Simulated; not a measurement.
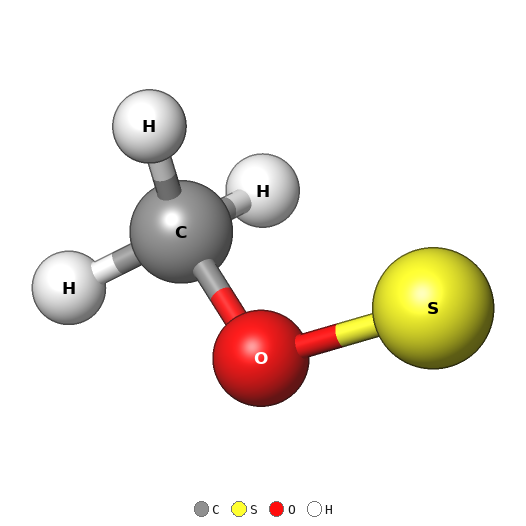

Charge 0, doublet. Computed geometry: PBE0-D4/def2-TZVP optimisation. No frequency run is at hand to confirm it as a minimum. Level of theory: UKS PBE0-D4/def2-TZVP.

**What is the ⟨S²⟩ of the determinant?**

0.755.

**What is the dipole moment?**

2.07 D.

Run time: the PBE0-D4/def2-TZVP run behind this (6 atoms in its input) took 12 s (wall time) on 2 threads of Intel Xeon 6975P-C. The host was shared, and the program was a development build.
